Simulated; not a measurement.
# CH₄BClSi (SMILES [SiH2]=CBCl): what the fields show

```xyz
8

C     0.0961   -1.6853   -0.6968
B     0.1425   -0.3620    0.0378
Cl   -0.8841    1.0102   -0.4567
Si    1.1202   -2.9619   -0.1497
H     1.1823   -4.3087   -0.7654
H     2.0286   -2.7929    1.0034
H    -0.5643   -1.8380   -1.5490
H     0.8541   -0.1590    0.9748
```

Geometry: B3LYP/6-31G*.

The calculation used isolated molecule in a Gaussian basis; Kohn-Sham density functional theory, functional PBE0.

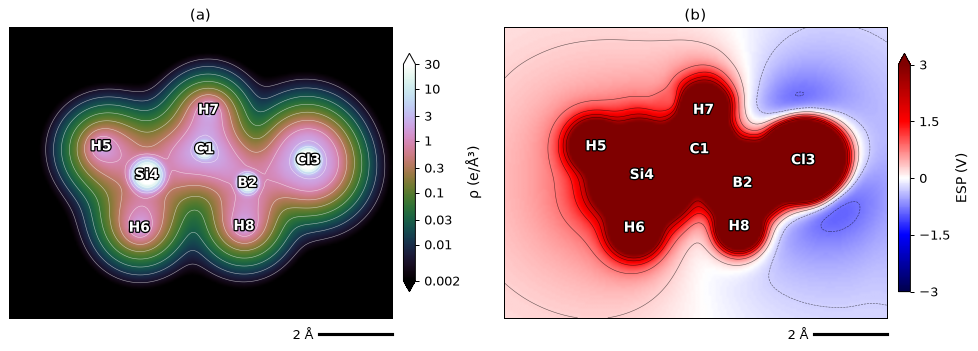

Figure 1. (a) electron density; (b) electrostatic potential on the molecular plane.

> Describe what can be read from this map.

- The section cuts through C, B, Cl, Si and H sites.
- C–B (1.51 Å): ρ is about 1.5 e/Å³ halfway.
- C–Si (1.73 Å): ρ at the midpoint is about 1.2 e/Å³.
- B–Cl (1.78 Å): ρ is about 1.3 e/Å³ halfway.
- C–H (1.09 Å): ρ at the midpoint is about 2 e/Å³.
- B–H (1.19 Å): ρ is about 1.3 e/Å³ halfway.
- In this plane, outside the dense part of the molecule, the potential is most negative (−0.9 V) near Cl3.

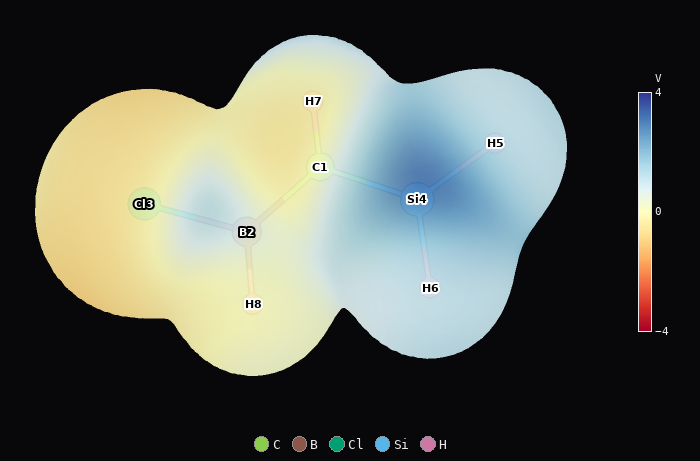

Figure 2. The molecular electrostatic potential painted on the density surface at 0.004 e/bohr³, seen at a tilt; the colour scale runs from red (negative) to blue (positive).

> Describe the electrostatic potential map.

The most negative region (about −0.9 V) lies over Cl3, the most positive (about +3.1 V) over Si4.

> How polar is the molecule by this calculation?

Its dipole moment is 3.94 D.

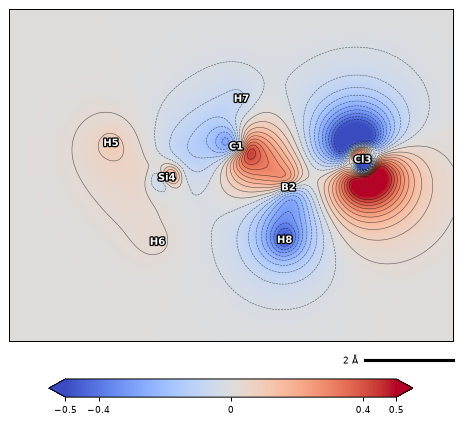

Figure 3. The HOMO−1 on the molecular plane (values in Å⁻³ᐟ²; the overall sign is arbitrary).

> Where does this orbital lie, and at what energy?

Its weight (Hirshfeld) is mainly on Cl3 (about 70 %), B2 (about 10 %), H8 (about 10 %) and C1 (about 10 %); it is symmetric in the molecular plane (an in-plane orbital: σ, lone-pair or in-plane π type); largely a lone pair of Cl3. Its energy is −8.16 eV.

Timing: the run behind this (8 atoms in its input) took 11 s on 2 threads of Intel Xeon at 2.5 GHz (Skylake/Cascade Lake). The command was `dft run input.yaml --threads 2 --pin off --max-ram 4350MiB --events-out events.jsonl --progress --plain --runs-dir runs`. The host was shared with other jobs. The program was a development build.
